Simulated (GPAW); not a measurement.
**Property calculation of H$_{2}$O (charge +1)**

H$_{2}$O, charge +1, multiplicity 2, computed with RPBE/real-space grid, UKS, dispersion D4, scalar-relativistic datasets (GPAW 26.7.0).

The atoms were displaced at random from an optimised geometry. Figures and captions count atoms from 1; the log counts them from 0 in places.

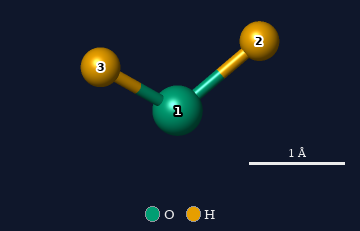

Figure 1. The structure (ball-and-stick view, seen at an oblique angle; atoms are numbered from 1 in the order of the input).

Input file (calc.py):
```python
from ase import Atoms
from ase.calculators.mixing import SumCalculator
from dftd4.ase import DFTD4
from gpaw import GPAW
from gpaw.analyse.hirshfeld import HirshfeldPartitioning
from gpaw.utilities.adjust_cell import adjust_cell

atoms = Atoms(['O', 'H', 'H'],
    positions=[[ -0.287975,   0.181495,  -0.199760],
               [  0.515563,   0.562500,   0.501961],
               [ -0.233068,  -0.911090,  -0.243078]])
adjust_cell(atoms, 4.0, h=0.2)
atoms.set_initial_magnetic_moments([1 / len(atoms)] * len(atoms))

calculator = GPAW(mode='fd',
                  occupations={'name': 'fermi-dirac', 'width': 0.0, 'fixmagmom': True},
                  charge=1,
                  symmetry='off',
                  legacy_gpaw=True,
                  maxiter=120,
                  xc='RPBE',
                  h=0.2,
                  txt='-')
atoms.calc = SumCalculator([DFTD4(method='RPBE'), calculator])

energy = atoms.get_potential_energy()
print(f'Energy = {energy:.5f} eV')
forces = atoms.get_forces()
print('Forces (eV/Ang)')
for symbol, f in zip(atoms.symbols, forces):
    print(f'{symbol:2} {f[0]:9.4f} {f[1]:9.4f} {f[2]:9.4f}')
hirshfeld = HirshfeldPartitioning(calculator)
charges = hirshfeld.get_charges()
volumes = hirshfeld.get_effective_volume_ratios()
for symbol, q, v in zip(atoms.symbols, charges, volumes):
    print(f'{symbol:2} charge {q:7.3f}  volume ratio {v:6.3f}')
```

Command:
```bash
python3 -u calc.py | tee calc.out
```

Log:
```
___ ___ ___ _ _ _
 |   |   |_  | | | |
 | | | | | . | | | |
 |__ |  _|___|_____|  26.7.0
 |___|_|

units:  Angstrom and eV
cores:  1
OpenMP: False

Versions:
  Python: 3.12.14
  ASE:    3.29.0
  Numpy:  2.5.5
  Scipy:  1.18.1
  Libxc:  7.0.0

        _gpaw.cpython-312-aarch64-linux-gnu.so

Input parameters:
  charge: 1
  h: 0.2
  maxiter: 120
  mode: fd
  occupations: {fixmagmom: True,
                name: fermi-dirac,
                width: 0.0}
  symmetry: off
  xc: RPBE

System changes: positions, numbers, cell, pbc, initial_charges, initial_magmoms

Initialize ...

species:
  O:
    name:    Oxygen
    Z:       8.0
    valence: 6
    core:    2
    charge:  0.0  # [|e|]
    file:    O.RPBE.gz
    compensation charges:
      type: gauss
      rc: 0.21  # [Å]
      lmax: 2
    cutoffs:
      filter: 1.17  # [Å]
      core: 0.83  # [Å]
    projectors
    | kind |    occ | energy [eV] | rcut [Å] |
    |------|--------|-------------|----------|
    |   2s |  2.000 |     -24.041 |    0.688 |
    |   2p |  4.000 |      -8.984 |    0.598 |
    |    s |        |       3.170 |    0.688 |
    |    p |        |      18.228 |    0.598 |
    |    d |        |       0.000 |    0.619 |

    Using partial waves for O as LCAO basis

  H:
    name:    Hydrogen
    Z:       1.0
    valence: 1
    core:    0
    charge:  0.0  # [|e|]
    file:    H.RPBE.gz
    compensation charges:
      type: gauss
      rc: 0.15  # [Å]
      lmax: 2
    cutoffs:
      filter: 0.85  # [Å]
      core: 0.53  # [Å]
    projectors
    | kind |    occ | energy [eV] | rcut [Å] |
    |------|--------|-------------|----------|
    |   1s |  1.000 |      -6.572 |    0.476 |
    |    s |        |      20.639 |    0.476 |
    |    p |        |       0.000 |    0.476 |

    Using partial waves for H as LCAO basis

Reference energy: -2068.317066  # eV

Spin-polarized calculation.
Initial magnetic moment: 1.000000

Convergence criteria:
 Maximum [total energy] change in last 3 cyles: 0.0005 eV / valence electron
 Maximum integral of absolute [dens]ity change: 0.0001 electrons / valence electron
 Maximum integral of absolute [eigenst]ate change: 4e-08 eV^2 / valence electron
 Maximum number of scf [iter]ations: 120
 (Square brackets indicate name in SCF output, whereas a 'c' in
 the SCF output indicates the quantity has converged.)

Symmetries present (total): 1

  ( 1  0  0)
  ( 0  1  0)
  ( 0  0  1)

1 k-point (Gamma)
1 k-point in the irreducible part of the Brillouin zone
       k-points in crystal coordinates                weights
   0:     0.00000000    0.00000000    0.00000000          1/1

Wave functions: Uniform real-space grid
  Kinetic energy operator: 6*3+1=19 point O(h^6) finite-difference Laplacian
  ScaLapack parameters: grid=1x1, blocksize=None
  Wavefunction extrapolation:
    Improved wavefunction reuse through dual PAW basis

Occupation numbers: Fixed magnetic moment: 1.000
# Zero width

Eigensolver
   Davidson(niter=2)

Densities:
  Coarse grid: 48*48*44 grid
  Fine grid: 96*96*88 grid
  Total Charge: 1.000000

Density mixing:
  Method: fullspin
  Backend: msr1
  Linear mixing parameter: 0.05
  old densities: 10
  Width of damping distribution: 1.1
  Damping of long wavelength oscillations: 1  # (no daming)

Hamiltonian:
  XC and Coulomb potentials evaluated on a 96*96*88 grid
  Using the RPBE Exchange-Correlation functional
  Interpolation: tri-quintic (5. degree polynomial)
  Poisson solver: FastPoissonSolver using
    Stencil: 6*3+1=19 point O(h^6) finite-difference Laplacian
    FFT axes: []
    FST axes: [np.int64(2), np.int64(0), np.int64(1)]

XC parameters: RPBE with 2 nearest neighbor stencil

Memory estimate:
  Process memory now: 189.29 MiB
  Calculator: 78.17 MiB
    Density: 41.88 MiB
      Arrays: 26.14 MiB
      Localized functions: 1.25 MiB
      Mixer: 14.49 MiB
    Hamiltonian: 19.51 MiB
      Arrays: 19.42 MiB
      XC: 0.00 MiB
      Poisson: 0.00 MiB
      vbar: 0.09 MiB
    Wavefunctions: 16.78 MiB
      Arrays psit_nG: 8.70 MiB
      Eigensolver: 7.97 MiB
      Projections: 0.00 MiB
      Projectors: 0.11 MiB

Total number of cores used: 1

Number of atoms: 3
Number of atomic orbitals: 6
Number of bands in calculation: 6
Number of valence electrons: 7
Bands to converge: occupied

... initialized

Initializing position-dependent things.

Density initialized from atomic densities
Creating initial wave functions:
  6 bands from LCAO basis set

       .-----------------------.
      /|                       |
     / |                       |
    /  |                       |
   /   |                       |
  /    |                       |
 *     |                       |
 |     |                       |
 |     |         H             |
 |     |       H               |
 |     |                       |
 |     .-----------------------.
 |    /                       /
 |   /                       /
 |  /                       /
 | /                       /
 |/                       /
 *-----------------------*

Atomic positions and initial magnetic moments

Positions:
   0 O      4.398231    5.155790    4.070798    ( 0.0000,  0.0000,  0.3333)
   1 H      5.201769    5.536795    4.772519    ( 0.0000,  0.0000,  0.3333)
   2 H      4.453138    4.063205    4.027481    ( 0.0000,  0.0000,  0.3333)

Unit cell:
           periodic     x           y           z      points  spacing
  1. axis:    no     9.600000    0.000000    0.000000    48     0.2000
  2. axis:    no     0.000000    9.600000    0.000000    48     0.2000
  3. axis:    no     0.000000    0.000000    8.800000    44     0.2000

  Lengths:   9.600000   9.600000   8.800000
  Angles:   90.000000  90.000000  90.000000

Effective grid spacing dv^(1/3) = 0.2000

iter:   1 00:00:01    -2.712715                   +0.9979
iter:   2 00:00:01    -2.414305   +0.06  -0.55    +0.9980
iter:   3 00:00:02    -1.429737   +0.39  -0.57    +0.9994
iter:   4 00:00:02    -1.357543   -0.19  -1.07    +0.9996
iter:   5 00:00:03    -1.422378   -0.69  -1.29    +1.0001
iter:   6 00:00:03    -1.423052   -1.30  -1.80    +1.0000
iter:   7 00:00:04    -1.421797c  -1.72  -2.01    +1.0000
iter:   8 00:00:04    -1.421439c  -2.50  -2.48    +1.0000
iter:   9 00:00:05    -1.421519c  -2.97  -2.98    +1.0000
iter:  10 00:00:05    -1.421527c  -3.60  -3.27    +1.0000
iter:  11 00:00:06    -1.421515c  -4.22  -3.29    +1.0000
iter:  12 00:00:06    -1.421516c  -4.82  -4.25c   +1.0000
iter:  13 00:00:07    -1.421516c  -5.61  -4.58c   +1.0000
iter:  14 00:00:07    -1.421516c  -5.80  -4.90c   +1.0000
iter:  15 00:00:08    -1.421516c  -6.50  -4.82c   +1.0000
iter:  16 00:00:08    -1.421516c  -7.36  -5.06c   +1.0000
iter:  17 00:00:09    -1.421516c  -7.90c -5.39c   +1.0000

Converged after 17 iterations.

Dipole moment: (4.797961, 4.829978, 4.377790) |e|*Ang

Total magnetic moment: (0.000000, 0.000000, 1.000000)
Local magnetic moments:
   0 O  ( 0.000000,  0.000000,  0.601774)
   1 H  ( 0.000000,  0.000000, -0.011779)
   2 H  ( 0.000000,  0.000000, -0.011202)

Energy contributions relative to reference atoms: (reference = -2068.317066)

Kinetic:         -1.852782
Potential:       +0.220276
External:        +0.000000
XC:              -0.401076
Entropy (-ST):   +0.000000
Local:           +0.612065
SIC:             +0.000000
--------------------------
Free energy:     -1.421516
Extrapolated:    -1.421516

Spin contamination: 0.046749 electrons
                   Up                     Down
 Band  Eigenvalues  Occupancy  Eigenvalues  Occupancy
    0    -37.10643    1.00000    -35.36690    1.00000
    1    -23.86368    1.00000    -23.35657    1.00000
    2    -21.26044    1.00000    -20.17657    1.00000
    3    -20.84856    1.00000    -17.24304    0.00000
    4     -9.95615    0.00000     -9.68468    0.00000
    5     -8.08883    0.00000     -7.94101    0.00000

Fermi levels: -13.59959, -18.70980

Energy = -1.45420 eV

Forces in eV/Ang:
  0 O     2.03793   -1.07064    1.59444
  1 H    -2.05647   -1.15010   -1.81480
  2 H     0.02204    2.30870    0.20443

Forces (eV/Ang)
O     2.0252   -1.0638    1.5844
H    -2.0458   -1.1472   -1.8057
H     0.0241    2.2989    0.2054
O  charge   0.307  volume ratio  0.661
H  charge   0.353  volume ratio  0.342
H  charge   0.342  volume ratio  0.344
```

Results in brief:

```csv
quantity,value
outcome,converged
energy relative to the program's reference atoms,−1.4542 eV
dispersion energy,−0.001201 hartree
largest force,2.960 eV/Å
hardware,"1 thread of Arm Neoverse V2, 24 GiB of memory available, shared host"
wall time,9.8 s
peak memory,0.36 GiB
```
